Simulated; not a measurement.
# Where in k electrons pass: Ni(100) / two layers of Cu(100) / Ni(100)

Electrons pass Ni(100) / two layers of Cu(100) / Ni(100) along the stacking direction (LDA). Each point is one wave vector in the plane, which is kept on the way through; each spin is counted by itself, at −0.02 eV from the Fermi level. The mesh has 20 × 20 points. All parts share one lattice in the plane, so those that would have another are stretched or squeezed there. The atoms stand where they were built, without relaxation.

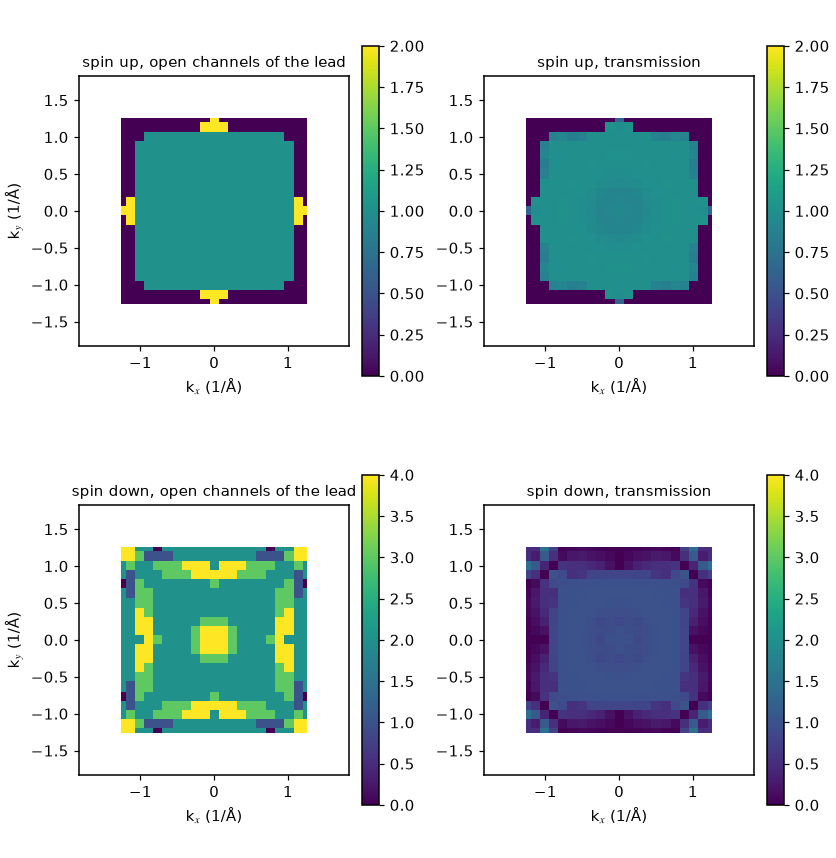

Averaged over the zone for spin up the lead offers 0.78 channels a cell and 0.73 passes, 93 %. Over 25 % of the zone the lead has no channel at this energy, so nothing can pass there. Averaged over the zone for spin down the lead offers 2.41 channels a cell and 0.67 passes, 28 %.

Values given without a source come from calculations.

Measured cost: 2.6 min on 4 threads of Arm Neoverse V2, shared host (SCF and transmission, LDA, spin-polarised, CuNi5, 12 atoms, k-mesh 13×13×2, cutoff 420 eV).
